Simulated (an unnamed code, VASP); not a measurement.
# AlGaHN2Cl3 (Cl-GaN-Cl chair under H-AlN-Cl chair, AC) in two plane-wave programs, part 2 of 2

Wanted: the spread between two codes on one cell, functional and k mesh.  The cell is taken from a series of runs on this material, whose earlier steps may have relaxed or scaled it; both programs get it as it stands.

VASP 6.6.1 and the unnamed code.

So far: Starting point; the unnamed code: relaxation, PBE with D3(BJ).

## 3. VASP: single point, PBE with D3(BJ)

Level of this step: PBE with D3(BJ); plane waves and PAW (Cl, N, Ga_d, Al, H) (VASP).

The same cell, functional, mesh and smearing now go to VASP, with its own data sets and cutoff.

Lines of VASP's logs that name or quote its potential files are left out.

INCAR reads:

```
SYSTEM = AlGaHN2Cl3
PREC = Accurate
ENCUT = 520
EDIFF = 1E-06
NELM = 120
ISMEAR = -1
SIGMA = 0.05
LREAL = .FALSE.
ALGO = Normal
GGA = PE
IVDW = 12
NBANDS = 32
LORBIT = 11
LWAVE = .FALSE.
LCHARG = .FALSE.
ISIF = 2
LDIPOL = .TRUE.
IDIPOL = 3
DIPOL = 0.5 0.5 0.503
LVHAR = .TRUE.
LASPH = .TRUE.
GGA_COMPAT = .FALSE.
NELMDL = -8
KPAR = 2
```

POSCAR reads:

```
AlGaHN2Cl3
1.0
    3.1762500000      0.0000000000      0.0000000000
   -1.5881250000      2.7507130000      0.0000000000
    0.0000000000      0.0000000000     54.2033330000
Cl N Ga Al H
3 2 1 1 1
Direct
    0.6666666061      0.3333332122      0.3929647647
    0.3333333939      0.6666667878      0.4780763759
    0.3333333939      0.6666667878      0.5352684308
    0.6666666061      0.3333332122      0.4248816212
    0.3333333939      0.6666667878      0.5671852873
    0.3333333939      0.6666667878      0.4367505039
    0.0000000000      0.0000000000      0.5789926793
    0.0000000000      0.0000000000      0.6070352353
```

KPOINTS reads:

```
Automatic mesh
0
Gamma
12 12 1
0 0 0
```

The projector-augmented-wave data sets are Cl, N, Ga_d, Al and H (PBE family, release 64).

Run with:

```bash
> mpirun -np 2 vasp_std
```

Numbers of over 12 decimals in the logs are rounded to 6 here.

Log:

```text
[banner, memory and clock lines left out]
running    2 mpi-ranks, on    1 nodes
 distrk:  each k-point on    1 cores,    2 groups
 distr:  one band on    1 cores,    1 groups

 POSCAR found type information on POSCAR ClN GaAlH
 POSCAR found :  5 types and       8 ions
 LDA part: xc-table for (Slater+PW92), standard interpolation
|                                                                             |
|           W    W    AA    RRRRR   N    N  II  N    N   GGGG   !!!           |
|           W    W   A  A   R    R  NN   N  II  NN   N  G    G  !!!           |
|           W    W  A    A  R    R  N N  N  II  N N  N  G       !!!           |
|           W WW W  AAAAAA  RRRRR   N  N N  II  N  N N  G  GGG   !            |
|           WW  WW  A    A  R   R   N   NN  II  N   NN  G    G                |
|           W    W  A    A  R    R  N    N  II  N    N   GGGG   !!!           |
|                                                                             |
|     One of the lattice vectors is very long (>50 A), but AMIN is rather     |
|     large. This can spoil convergence since charge sloshing might occur     |
|     along the long lattice vector. If problems with convergence are         |
|     observed, try to decrease AMIN to a smaller value (e.g. 0.01).          |
|     Note: This warning only applies if the self-consistency cycle is        |
|     used.                                                                   |
|                                                                             |

 POSCAR, INCAR and KPOINTS ok, starting setup
 FFT: planning ... GRIDC
 FFT: planning ... GRID_SOFT
 FFT: planning ... GRID
 WAVECAR not read
 entering main loop
       N       E                     dE             d eps       ncg     rms          rms(c)
DAV:   1     0.440544400628E+03    0.44054E+03   -0.18239E+04  1392   0.120E+03
DAV:   2     0.497471321484E+02   -0.39080E+03   -0.37139E+03  1720   0.260E+02
DAV:   3    -0.327505050598E+02   -0.82498E+02   -0.80201E+02  1560   0.126E+02
DAV:   4    -0.368585495862E+02   -0.41080E+01   -0.40560E+01  1760   0.364E+01
DAV:   5    -0.369446945937E+02   -0.86145E-01   -0.85901E-01  1552   0.468E+00
DAV:   6    -0.369501680668E+02   -0.54735E-02   -0.54730E-02  1912   0.109E+00
DAV:   7    -0.369502193097E+02   -0.51243E-04   -0.51239E-04  1632   0.104E-01
DAV:   8    -0.369502208429E+02   -0.15332E-05   -0.15329E-05  1848   0.191E-02    0.215E+01
DAV:   9    -0.330606746171E+02    0.38895E+01   -0.80695E+00  1848   0.323E+01    0.104E+01
DAV:  10    -0.330574731618E+02    0.32015E-02   -0.42362E+00  1432   0.108E+01    0.546E+00
DAV:  11    -0.330465386280E+02    0.10935E-01   -0.53753E-01  1656   0.576E+00    0.204E+00
DAV:  12    -0.330530755756E+02   -0.65369E-02   -0.21094E-01  1608   0.540E+00    0.891E-01
DAV:  13    -0.330290518560E+02    0.24024E-01   -0.14272E-01  1728   0.320E+00    0.511E-01
DAV:  14    -0.330204783403E+02    0.85735E-02   -0.16822E-02  1512   0.118E+00    0.447E-01
[...]
DAV:  25    -0.330189560845E+02   -0.63164E-04   -0.31930E-06  1088   0.136E-02    0.366E-03
DAV:  26    -0.330190109142E+02   -0.54830E-04   -0.57451E-06  1176   0.915E-03    0.528E-03
DAV:  27    -0.330190199800E+02   -0.90658E-05   -0.64853E-07   992   0.502E-03    0.328E-03
DAV:  28    -0.330190328913E+02   -0.12911E-04   -0.32866E-07   936   0.377E-03    0.181E-03
DAV:  29    -0.330190462740E+02   -0.13383E-04   -0.36765E-07   976   0.311E-03    0.999E-04
DAV:  30    -0.330190536033E+02   -0.73293E-05   -0.19110E-07   968   0.241E-03    0.157E-03
DAV:  31    -0.330190577304E+02   -0.41271E-05   -0.16415E-07   920   0.222E-03    0.870E-04
DAV:  32    -0.330190583120E+02   -0.58158E-06   -0.44522E-08  1064   0.111E-03
   1 F= -.34410331E+02 E0= -.34406863E+02  d E =-.693625E-02
```

Parts of OUTCAR (step 3):

```text
ion  position               nearest neighbor table
   1  0.667  0.333  0.393-   4 1.73
   2  0.333  0.667  0.478-   6 2.24
   3  0.333  0.667  0.535-   5 1.73   7 3.00   7 3.00   7 3.00
   4  0.667  0.333  0.425-   1 1.73   6 1.94   6 1.94   6 1.94
   5  0.333  0.667  0.567-   3 1.73   7 1.94   7 1.94   7 1.94
   6  0.333  0.667  0.437-   4 1.94   4 1.94   4 1.94   2 2.24
   7  0.000  0.000  0.579-   8 1.52   5 1.94   5 1.94   5 1.94   3 3.00   3 3.00   3 3.00
   8  0.000  0.000  0.607-   7 1.52

  LATTYP: Found a hexagonal cell.
 ALAT       =     3.1762500000
 C/A-ratio  =    17.0651973239

 Subroutine GETGRP returns: Found  6 space group operations
 (whereof  6 operations were pure point group operations)

The static configuration has the point symmetry C_3v.

 Found     19 irreducible k-points:

   k-points           NKPTS =     19   k-points in BZ     NKDIM =     19   number of bands    NBANDS=     32

   dimension x,y,z NGX =    24 NGY =   24 NGZ =  420
   dimension x,y,z NGXF=    48 NGYF=   48 NGZF=  840

   ENCUT  =  520.0 eV  38.22 Ry    6.18 a.u.   5.91  5.91100.78*2*pi/ulx,y,z

   NELECT =      48.0000    total number of electrons

 k-points in reciprocal lattice and weights: Automatic mesh
   0.00000000  0.00000000  0.00000000       0.007
   0.08333333 -0.00000000  0.00000000       0.042
   0.16666667 -0.00000000  0.00000000       0.042
   0.25000000  0.00000000  0.00000000       0.042
   0.33333333 -0.00000000  0.00000000       0.042
   0.41666667 -0.00000000  0.00000000       0.042
   0.50000000  0.00000000  0.00000000       0.021
   0.08333333  0.08333333  0.00000000       0.042
   0.16666667  0.08333333  0.00000000       0.083
[...]
0.33333333  0.25000000  0.00000000       0.083
   0.33333333  0.33333333  0.00000000       0.014

 dipolmoment           0.000000      0.000000      0.162267 electrons x Angstroem

 average (electrostatic) potential at core
       1-100.4097       2 -97.7914       3 -98.7469       4 -74.0630       5 -71.7634
       6 -74.2799       7 -82.0088       8 -37.1517

 E-fermi :  -2.7460

 k-point     1 :       0.0000    0.0000    0.0000
  band No.  band energies     occupation
    ...
     21      -3.1018      1.99838
     22      -3.1018      1.99838
     23      -2.9550      1.96983
     24      -2.7460      1.00005
     25      -2.7460      1.00005
     26      -1.1231      0.00000
     27      -0.1903      0.00000
     28       0.5440      0.00000
     29       0.7482      0.00000
     30       1.0105      0.00000
    ...

 k-point     2 :       0.0833   -0.0000    0.0000
  band No.  band energies     occupation
    ...
     21      -3.4792      2.00000
     22      -3.1643      1.99953
     23      -3.0182      1.99139
     24      -2.8024      1.51057
     25      -2.7024      0.58931
     26      -0.8962      0.00000
     27      -0.0469      0.00000
     28       0.6812      0.00000
     29       0.8879      0.00000
     30       1.1976      0.00000
    ...

 k-point     3 :       0.1667   -0.0000    0.0000
  band No.  band energies     occupation
    ...
     20      -4.6260      2.00000
     21      -4.3072      2.00000
     22      -3.6624      2.00000
     23      -3.3288      1.99998
     24      -2.9510      1.96740
     25      -2.3068      0.00031
     26      -0.3743      0.00000
     27       0.2413      0.00000
     28       1.0715      0.00000
     29       1.2911      0.00000
    ...

 Edisp (eV)   -1.39127

  Total       6.52727     6.52727     2.96691     0.00000     0.00000    -0.00000
  in kB      22.08292    22.08292    10.03758     0.00000     0.00000    -0.00000
  external pressure =       18.07 kB  Pullay stress =        0.00 kB

  energy-cutoff  :      520.00
  volume of cell :      473.57
      direct lattice vectors                 reciprocal lattice vectors
     3.176250000  0.000000000  0.000000000     0.314836678  0.181771054  0.000000000
    -1.588125000  2.750713000  0.000000000     0.000000000  0.363542107  0.000000000
     0.000000000  0.000000000 54.203333000     0.000000000  0.000000000  0.018449050

 POSITION                                       TOTAL-FORCE (eV/Angst)
 -----------------------------------------------------------------------------------
      1.58813      0.91690     21.30000         0.000000      0.000000     -1.338390
      0.00000      1.83381     25.91333         0.000000     -0.000000     -1.592535
      0.00000      1.83381     29.01333        -0.000000      0.000000     -1.190967
      1.58813      0.91690     23.03000         0.000000      0.000000      0.488132
      0.00000      1.83381     30.74333        -0.000000      0.000000      1.054245
      0.00000      1.83381     23.67333         0.000000     -0.000000      2.411595
      0.00000      0.00000     31.38333         0.000000     -0.000000     -0.726456
      0.00000      0.00000     32.90333         0.000000      0.000000      0.894377
 -----------------------------------------------------------------------------------
    total drift:                                0.000001     -0.000465     -0.000048

  FREE ENERGIE OF THE ION-ELECTRON SYSTEM (eV)
  ---------------------------------------------------
  free  energy   TOTEN  =       -34.4103308907 eV

  energy  without entropy=      -34.4033946419  energy(sigma->0) =      -34.40686277

 vacuum level on the upper side and lower side of the slab         4.007         0.646

 total charge
# of ion       s       p       d       tot
------------------------------------------
    1        1.615   3.472   0.000   5.088
    2        1.613   3.495   0.000   5.108
    3        1.619   3.453   0.000   5.072
    4        1.244   2.490   0.000   3.734
    5        1.235   2.542   0.000   3.777
    6        0.790   0.850  10.157  11.796
    7        0.392   0.432   0.000   0.825
    8        0.572   0.009   0.000   0.581
--------------------------------------------------
tot          9.080  16.744  10.157  35.980

[... 3 further parts left out ...]
```

## 4. Comparison

Known differences besides the PAW data sets themselves: the unnamed code cuts the interaction across the vacuum, VASP repeats the sheet with a dipole correction; the cutoff is 420 eV in the unnamed code and 520 eV in VASP. Total energies have different zeros and are not compared.

Forces (eV/Å; atoms numbered as in POSCAR):

| atom | unnamed code x, y, z | VASP x, y, z |
| --- | --- | --- |
| Cl1 | 0.000, 0.000, -1.475 | 0.000, 0.000, -1.338 |
| Cl2 | 0.000, 0.000, -1.574 | 0.000, 0.000, -1.593 |
| Cl3 | 0.000, 0.000, -1.334 | 0.000, 0.000, -1.191 |
| N4 | 0.000, 0.000, 0.650 | 0.000, 0.000, 0.488 |
| N5 | 0.000, 0.000, 1.195 | 0.000, 0.000, 1.054 |
| Ga6 | 0.000, 0.000, 2.370 | 0.000, 0.000, 2.412 |
| Al7 | 0.000, 0.000, -0.724 | 0.000, 0.000, -0.726 |
| H8 | 0.000, 0.000, 0.892 | 0.000, 0.000, 0.894 |

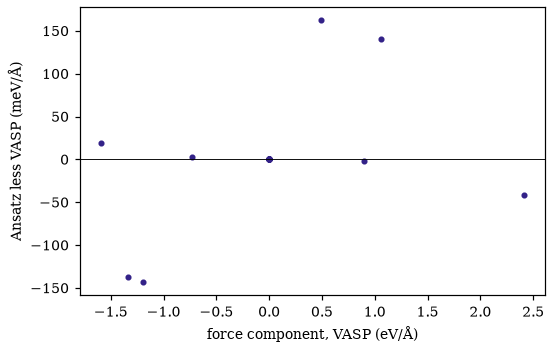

Difference of the force components against their size.

The forces differ by 60 meV/Å r.m.s., which is 7.8 % of the r.m.s. force of 0.77 eV/Å (both taken over all components).

## 5. Results

| Property | Result |
| --- | --- |
| r.m.s. force difference (single point, PBE with D3(BJ)) | 7.8 % of the r.m.s. force |

What this shows: The r.m.s. force difference is 7.8 % of the r.m.s. force (single point, PBE with D3(BJ)), beyond the 3 % picked in this series as the mark of a large difference. No further run finished for the single point, PBE with D3(BJ) pair, so its cause stays open. 1 further run on this material is not shown. Differences of this kind measure data sets and numerical settings, not the functional's error against experiment.

[Lines on the potential files, build, host, timing and source positions are cut from VASP's logs without a mark.]

[Logs are printed without paths, hosts, clocks, repeated set-up lines and the standing remarks that a program may print on its own settings, such as how far it seeks lower states.]

[Hosts, paths, dates, database ids (printed as entryN), source tags and the programs' standing remarks are cut or masked in the printed files.]
